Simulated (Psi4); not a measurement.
# CIF2 (SMILES F[C](F)I): U-r2SCAN/def2-SVP (core potential)

What is the vertical doublet–quartet gap of CIF2 at U-r2SCAN/def2-SVP (core potential)? 

The results are computed with Psi4 1.11.

6 further runs of the same task are left out: 5 that didn't finish, 1 set aside as unsound or not needed.

## (1) Starting point

CIF2 has 4 atoms, charge 0, and is taken as a doublet. SMILES: `F[C](F)I`. The shape is that of a PBE0-D4/def2-TZVP optimisation.

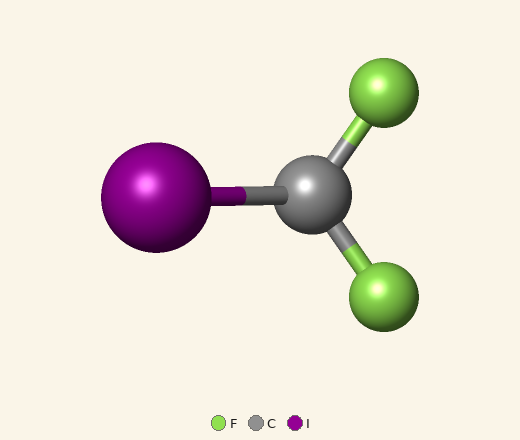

The structure, seen from a chosen angle (fluorine green, carbon grey, iodine purple).

## (2) Energy and forces at U-r2SCAN/def2-SVP (core potential)

Input file run.py:

```python
import psi4

psi4.set_memory('1600 MB')
psi4.set_num_threads(1)
psi4.core.set_output_file('run.log', False)

m = psi4.geometry("""
0 2
F      1.211500     0.084400     0.645900
C     -0.052600    -0.099200     0.339800
F     -0.252800    -1.355400     0.012400
I     -0.850600     1.309900    -1.018500
symmetry c1
no_reorient
no_com
""")

psi4.set_options({
    'reference': 'uks',
    'puream': True,
    'e_convergence': 1e-09,
    'd_convergence': 1e-08,
    'scf_type': 'pk',
    'dft_radial_points': 99,
    'dft_spherical_points': 590,
    'maxiter': 200,
})

E = psi4.gradient('r2scan/def2-SVP')
print('gradient / Eh bohr^-1')
print(E.np.round(6))
```

Launch:

```bash
$ python run.py
```

run.log:

```text
[...]
    !!!  WARNING: ECP capability is in beta. Please check occupations closely.  !!!
[...]
  Running in c1 symmetry.
[...]
  Nuclear repulsion =  182.572059995854886
[...]
  Multiplicity = 2
[...]
  Nalpha       = 25
  Nbeta        = 24
[...]
    Number of basis functions: 68
[...]
   @UKS iter   1:  -535.05559701252878   -2.65745e+00   7.91046e-03 ADIIS/DIIS
[...]
   @UKS iter  15:  -535.24412351179524   -2.04636e-12   6.66971e-09 DIIS
[...]
   @S^2 Observed:                7.548535332E-01
[...]
    Orbital Energies [Eh]
    ---------------------
    Alpha Occupied:
       1A    -24.558610     2A    -24.558597     3A    -10.259847
       4A     -6.807205     5A     -4.831612     6A     -4.815630
       7A     -4.814701     8A     -1.882618     9A     -1.877884
      10A     -1.877201    11A     -1.864037    12A     -1.864025
      13A     -1.262977    14A     -1.198040    15A     -0.723795
      16A     -0.639057    17A     -0.561798    18A     -0.519498
      19A     -0.510616    20A     -0.433296    21A     -0.408766
      22A     -0.383191    23A     -0.279589    24A     -0.267210
      25A     -0.215071
    Alpha Virtual:
[...]
  @UKS Final Energy:  -535.24412351179524
   => Energetics <=
    Nuclear Repulsion Energy =            182.5720599958548860
    One-Electron Energy =               -1210.2667366129242055
    Two-Electron Energy =                 540.9961515842987865
    DFT Exchange-Correlation Energy =     -48.5455984790247967
    Empirical Dispersion Energy =           0.0000000000000000
    VV10 Nonlocal Energy =                  0.0000000000000000
    Total Energy =                       -535.2441235117952374
[...]
 Multipole Moments:
 ------------------------------------------------------------------------------------
     Multipole            Electronic (a.u.)      Nuclear  (a.u.)        Total (a.u.)
 ------------------------------------------------------------------------------------
 L = 1.  Multiply by 2.5417464519 to convert [e a0] to [Debye]
 Dipole X            :         24.4047332          -24.4762997           -0.0715665
 Dipole Y            :        -39.0410101           39.1424642            0.1014541
 Dipole Z            :         33.0030612          -33.0683175           -0.0652562
 Magnitude           :                                                    0.1402607
[...]
  -Total Gradient:
     Atom            X                  Y                   Z
    ------   -----------------  -----------------  -----------------
       1       -0.004200895644    -0.001455065144    -0.001000091468
       2       -0.000947731394     0.003860354172    -0.006610105799
       3        0.001429780168     0.004096977769     0.001435689647
       4        0.003508027676    -0.006314754778     0.006235534237
[...]
```

The script printed:

```text
gradient / Eh bohr^-1
[[-0.004201 -0.001455 -0.001   ]
 [-0.000948  0.00386  -0.00661 ]
 [ 0.00143   0.004097  0.001436]
 [ 0.003508 -0.006315  0.006236]]
```

Wall time 18 s (1 thread of Intel Xeon 6975P-C (Granite Rapids), shared host); peak memory 1.2 GiB.

## (3) The quartet at the same level

Input file input.json:

```json
{
 "schema_name": "qcschema_input",
 "schema_version": 1,
 "molecule": {
  "schema_name": "qcschema_molecule",
  "schema_version": 2,
  "symbols": ["F", "C", "F", "I"],
  "geometry": [2.2894032, 0.15949288, 1.2205741, -0.09939959, -0.18746083, 0.64212894, -0.47772276, -2.56133479, 0.0234326, -1.60740104, 2.47535225, -1.92468606],
  "molecular_charge": 0,
  "molecular_multiplicity": 4,
  "fix_symmetry": "c1"
 },
 "driver": "gradient",
 "model": {
  "method": "r2scan",
  "basis": "def2-SVP"
 },
 "keywords": {
  "reference": "uks",
  "puream": true,
  "e_convergence": 1e-09,
  "d_convergence": 1e-08,
  "scf_type": "pk",
  "dft_radial_points": 99,
  "dft_spherical_points": 590,
  "maxiter": 200
 }
}
```

Launch:

```bash
$ psi4 --qcschema input.json -n 1 --memory 1600MB
```

stdout:

```text
[...]
    !!!  WARNING: ECP capability is in beta. Please check occupations closely.  !!!
[...]
  Running in c1 symmetry.
[...]
  Nuclear repulsion =  182.572060106034030
[...]
  Multiplicity = 4
[...]
  Nalpha       = 26
  Nbeta        = 23
[...]
    Number of basis functions: 68
[...]
   @UKS iter   1:  -534.92741896542020   -2.52857e+00   7.01010e-03 DIIS/ADIIS
[...]
   @UKS iter  18:  -535.06431382362416   -7.95808e-13   7.76687e-09 DIIS
[...]
   @S^2 Observed:                3.758961009E+00
[...]
    Orbital Energies [Eh]
    ---------------------
    Alpha Occupied:
       1A    -24.516585     2A    -24.516570     3A    -10.154994
       4A     -6.851152     5A     -4.876681     6A     -4.862697
       7A     -4.854215     8A     -1.928817     9A     -1.926469
      10A     -1.919334    11A     -1.907945    12A     -1.907299
      13A     -1.219555    14A     -1.157184    15A     -0.750554
      16A     -0.614442    17A     -0.521502    18A     -0.494073
      19A     -0.480631    20A     -0.399251    21A     -0.376766
      22A     -0.368141    23A     -0.341856    24A     -0.304507
      25A     -0.198271    26A     -0.086714
    Alpha Virtual:
[...]
  @UKS Final Energy:  -535.06431382362416
   => Energetics <=
    Nuclear Repulsion Energy =            182.5720601060340300
    One-Electron Energy =               -1210.2438238756858482
    Two-Electron Energy =                 541.2418698234123440
    DFT Exchange-Correlation Energy =     -48.6344198773846941
    Empirical Dispersion Energy =           0.0000000000000000
    VV10 Nonlocal Energy =                  0.0000000000000000
    Total Energy =                       -535.0643138236241612
[...]
 Multipole Moments:
 ------------------------------------------------------------------------------------
     Multipole            Electronic (a.u.)      Nuclear  (a.u.)        Total (a.u.)
 ------------------------------------------------------------------------------------
 L = 1.  Multiply by 2.5417464519 to convert [e a0] to [Debye]
 Dipole X            :        -23.1230112           22.8226625           -0.3003487
 Dipole Y            :         35.0524274          -34.6070108            0.4454166
 Dipole Z            :        -26.2244240           25.9061993           -0.3182247
 Magnitude           :                                                    0.6243975
[...]
  -Total Gradient:
     Atom            X                  Y                   Z
    ------   -----------------  -----------------  -----------------
       1       -0.031023474837    -0.011061394808    -0.016347961406
       2       -0.025776902222     0.048346751538    -0.050356474360
       3        0.014450357502     0.033663086008     0.003329065206
       4        0.042345959335    -0.070846856378     0.063153882548
[...]
```

The result, in JSON:

```text
{
 "driver": "gradient",
 "model": {
  "method": "r2scan",
  "basis": "def2-SVP"
 },
 "success": true,
 "return_result": [-0.031023474837300447, -0.011061394808364877, -0.016347961406419864, -0.025776902221657072, 0.048346751537989174, -0.050356474360144, 0.014450357501930078, 0.033663086007617804, 0.003329065206478979, 0.04234595933494499, -0.07084685637756492, 0.06315388254806299],
 "properties": {
  "calcinfo_nbasis": 68,
  "calcinfo_nmo": 68,
  "calcinfo_nalpha": 26,
  "calcinfo_nbeta": 23,
  "calcinfo_natom": 4,
  "nuclear_repulsion_energy": 182.57206010603403,
  "return_energy": -535.0643138236242,
  "return_gradient": [-0.031023474837300447, -0.011061394808364877, -0.016347961406419864, -0.025776902221657072, 0.048346751537989174, -0.050356474360144, 0.014450357501930078, 0.033663086007617804, 0.003329065206478979, 0.04234595933494499, -0.07084685637756492, 0.06315388254806299],
  "scf_one_electron_energy": -1210.2438238756858,
  "scf_two_electron_energy": 541.2418698234123,
  "scf_xc_energy": -48.634419877384694,
  "scf_dipole_moment": [-0.3003487316539797, 0.4454166028375468, -0.3182247087178105],
  "scf_total_energy": -535.0643138236242,
  "scf_total_gradient": [-0.031023474837300447, -0.011061394808364877, -0.016347961406419864, -0.025776902221657072, 0.048346751537989174, -0.050356474360144, 0.014450357501930078, 0.033663086007617804, 0.003329065206478979, 0.04234595933494499, -0.07084685637756492, 0.06315388254806299],
  "scf_iterations": 18
 }
}
```

Run time: 22 s. Hardware: 1 thread of Intel Xeon 6975P-C (Granite Rapids), shared host; peak memory 1.2 GiB.

## (4) Results

Level: U-r2SCAN/def2-SVP (core potential).

| quantity | value |
| --- | --- |
| doublet: total energy | -535.24412 Eh |
| doublet: dipole moment | 0.36 D |
| doublet: HOMO energy (highest over α and β) | -5.85 eV |
| doublet: LUMO energy (lowest over α and β) | -3.10 eV |
| doublet: ⟨S²⟩ | 0.755 |
| doublet: largest force on an atom | 0.491 eV/Å |
| quartet: total energy | -535.06431 Eh |
| quartet: dipole moment | 1.59 D |
| quartet: HOMO energy (highest over α and β) | -2.36 eV |
| quartet: ⟨S²⟩ | 3.759 |
| quartet: largest force on an atom | 5.344 eV/Å |
| vertical energy of the quartet above the doublet | 4.893 eV |

What this shows: At this shape the quartet lies 4.89 eV (113 kcal/mol) above the doublet. The largest force (doublet) is 0.49 eV/Å: the shape isn't a stationary point for this species at this level.
